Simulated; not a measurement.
# Calculations on C2H10OSi3

### Relaxation

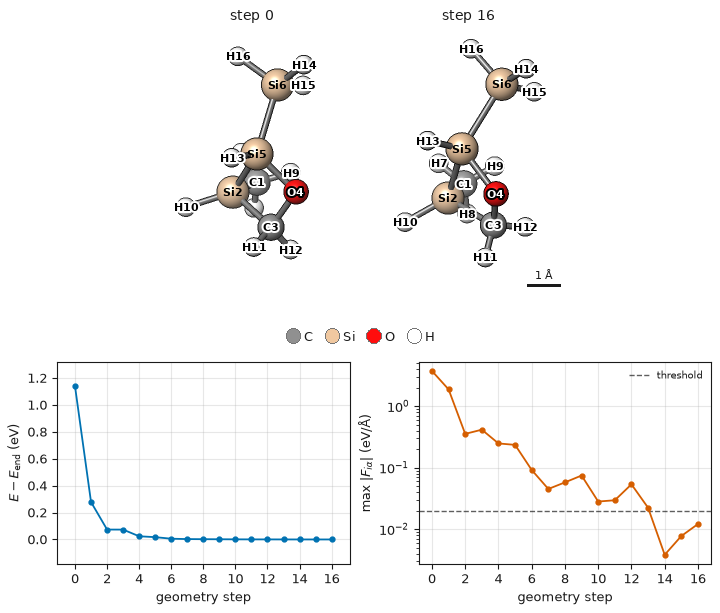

First and last geometry of a relaxation of C₂H₁₀OSi₃, with the history of the run. The picture is a ball-and-stick view, seen from a free direction.

The run was meant to prepare an end point of a later path (hydrogen shift) calculation, from a guessed geometry; whether the relaxed structure still is that end point isn't judged here.

Method: RKS r2SCAN-D4/6-31G. Settings: no spin polarisation; force threshold 0.02 eV/Å; at most 50 steps.

Read the history and describe the run.

Answer. It converged. The largest move after the best rigid fit is that of H12, 0.91 Å. By element the largest moves are H 0.91 Å, O 0.73 Å, C 0.38 Å, Si 0.37 Å. Some distances before and after: Si2–Si5 2.202 → 2.377 Å, C1–Si2 1.779 → 1.912 Å, O4–Si5 1.667 → 1.797 Å, Si5–Si6 2.272 → 2.365 Å. Among the angles between lasting bonds that change: C1–Si2–C3 109.0° → 117.0°, C3–O4–Si5 98.1° → 104.9°, H7–C1–H9 101.9° → 108.4°. After 16 geometry steps the energy has fallen by 1.139 eV. Largest force component: 3.7 eV/Å at the start, 0.012 eV/Å at the end.

```json
{"step": "0", "E − E(0), eV": "0.0000", "largest force component, eV/Å": "3.7482"}
{"step": "1", "E − E(0), eV": "-0.8608", "largest force component, eV/Å": "1.8800"}
{"step": "2", "E − E(0), eV": "-1.0651", "largest force component, eV/Å": "0.3551"}
{"step": "3", "E − E(0), eV": "-1.0654", "largest force component, eV/Å": "0.4154"}
{"step": "4", "E − E(0), eV": "-1.1150", "largest force component, eV/Å": "0.2482"}
{"step": "5", "E − E(0), eV": "-1.1215", "largest force component, eV/Å": "0.2352"}
{"step": "6", "E − E(0), eV": "-1.1331", "largest force component, eV/Å": "0.0919"}
{"step": "7", "E − E(0), eV": "-1.1358", "largest force component, eV/Å": "0.0451"}
{"step": "8", "E − E(0), eV": "-1.1366", "largest force component, eV/Å": "0.0578"}
{"step": "9", "E − E(0), eV": "-1.1372", "largest force component, eV/Å": "0.0747"}
{"step": "10", "E − E(0), eV": "-1.1378", "largest force component, eV/Å": "0.0282"}
{"step": "11", "E − E(0), eV": "-1.1381", "largest force component, eV/Å": "0.0296"}
{"step": "12", "E − E(0), eV": "-1.1382", "largest force component, eV/Å": "0.0537"}
{"step": "13", "E − E(0), eV": "-1.1385", "largest force component, eV/Å": "0.0223"}
{"step": "14", "E − E(0), eV": "-1.1386", "largest force component, eV/Å": "0.0038"}
{"step": "15", "E − E(0), eV": "-1.1386", "largest force component, eV/Å": "0.0077"}
{"step": "16", "E − E(0), eV": "-1.1387", "largest force component, eV/Å": "0.0121"}
```

Limits of the set-up: the basis has no polarisation functions, which atoms past neon need.

### Relaxation

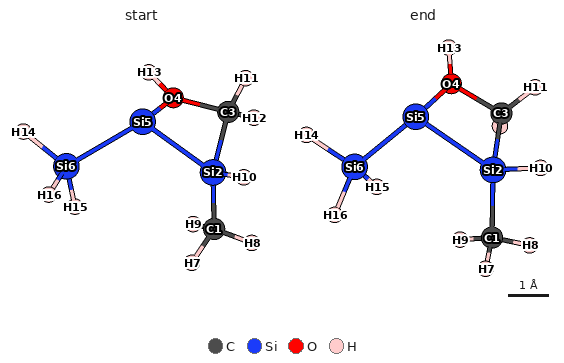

The structure of C₂H₁₀OSi₃ before (left) and after (right) a relaxation, at one scale.

A ball-and-stick model, seen face on.

The run was meant to prepare an end point of a later path (hydrogen shift) calculation, from a guessed geometry; whether the relaxed structure still is that end point isn't judged here.

The calculation used RKS r2SCAN-D4/6-31G. Settings: no spin polarisation; force threshold 0.02 eV/Å; at most 50 steps.

> What changed between the two?

The energy falls by 74.6 kcal/mol in 23 accepted moves (24 points after the start). Largest force component: 7.5 eV/Å at the start, 0.02 eV/Å at the end. The line search rejected the trial step at point 23 of the run, counted from 0. The forces were under the threshold at step 19 (counted from 0), but the run went on from there. The largest move after the best rigid fit is that of H12, 1.03 Å. By element the largest moves are H 1.03 Å, Si 0.84 Å, O 0.60 Å, C 0.37 Å. Some distances before and after: C3–Si5 2.385 → 2.934 Å, O4–Si5 1.667 → 2.076 Å, Si2–Si5 2.202 → 2.461 Å, Si5–Si6 2.272 → 2.443 Å. Bond angles that change, for instance: C3–O4–H13 148.9° → 117.6°, O4–Si5–Si6 116.4° → 91.5°, Si5–O4–H13 106.3° → 127.9°.

Limits of the set-up: the basis has no polarisation functions, which atoms past neon need.

### Path

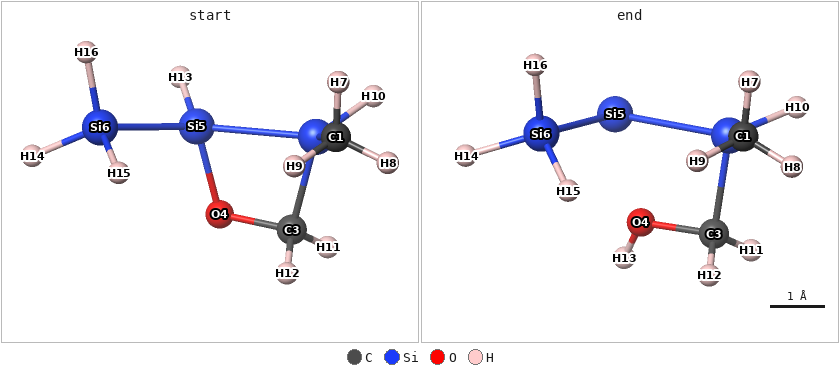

The two relaxed end points of a path for C$_{2}$H$_{10}$OSi$_{3}$. The picture is a ball-and-stick view, seen from a free direction.

Computed with RKS r2SCAN-D4/6-31G.

Settings: 9 movable images; climbing image; force threshold 0.05 eV/Å; iteration limit 19.

Start:
```xyz
16

C    -1.9679   -1.1091    0.6731
Si   -0.1122   -0.9241    1.0963
C     1.1791   -1.6485   -0.2030
O     1.9983   -0.4396   -0.5248
Si    1.1568    0.9201    0.2958
Si    0.1655    2.4412   -1.2191
H    -2.5801   -0.5062    1.3538
H    -2.2819   -2.1557    0.7685
H    -2.1637   -0.7789   -0.3528
H     0.1488   -1.3678    2.5156
H     1.8467   -2.4262    0.1843
H     0.7020   -2.0196   -1.1201
H     2.1072    1.6487    1.2177
H     1.1794    3.0957   -2.1162
H    -0.8457    1.7296   -2.0770
H    -0.5549    3.5175   -0.4480
```

End:
```xyz
16

C    -1.9093   -0.8790    0.4737
Si   -0.1610   -0.6068    1.2142
C     1.2144   -1.3904    0.0399
O     1.9980   -0.1355   -0.2263
Si    1.2424    1.3976    0.9527
Si   -0.0559    2.2838   -0.9176
H    -2.6674   -0.4042    1.1075
H    -2.1430   -1.9494    0.4083
H    -1.9762   -0.4377   -0.5264
H    -0.0938   -1.3366    2.5392
H     1.8689   -2.1208    0.5292
H     0.8517   -1.7738   -0.9198
H     2.9039   -0.2339   -0.5739
H     0.7602    3.2256   -1.7745
H    -0.6219    1.2508   -1.8738
H    -1.2339    3.0876   -0.4081
```

What barrier does the band find between them, and by what path?

Answer. The energy climbs by 220.4 kJ/mol to image 6 and then falls by 127.4 kJ/mol, so the end point sits at +93.0 kJ/mol. A hydrogen atom shifts from one atom to another. Breaking: Si5–H13 (1.51 → 1.63 at the top → 2.78 Å). Forming: O4–H13 (2.72 → 1.40 at the top → 0.98 Å). The band is converged.

Energies of the converged images:

| image | path (Å) | E (kJ/mol) |
| --- | --- | --- |
| 0 | 0.00 | 0.0 |
| 1 | 0.58 | 0.3 |
| 2 | 1.15 | 1.6 |
| 3 | 1.73 | 4.7 |
| 4 | 2.30 | 20.2 |
| 5 | 2.88 | 115.9 |
| 6 | 3.46 | 220.4 |
| 7 | 4.15 | 129.9 |
| 8 | 4.85 | 96.0 |
| 9 | 5.55 | 93.4 |
| 10 | 6.25 | 93.0 |

The geometry at the top of the path:

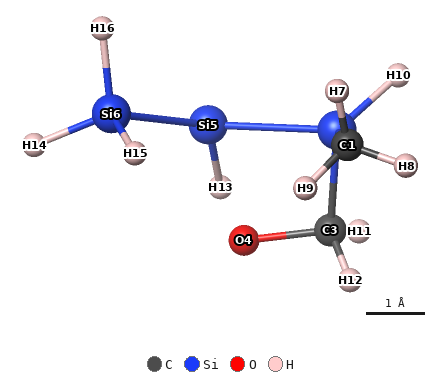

Limits of the set-up: the basis has no polarisation functions, which atoms past neon need.

Cost: 18 min on 2 threads of Arm Neoverse N1, on a shared host, peak memory 0.19 GiB.
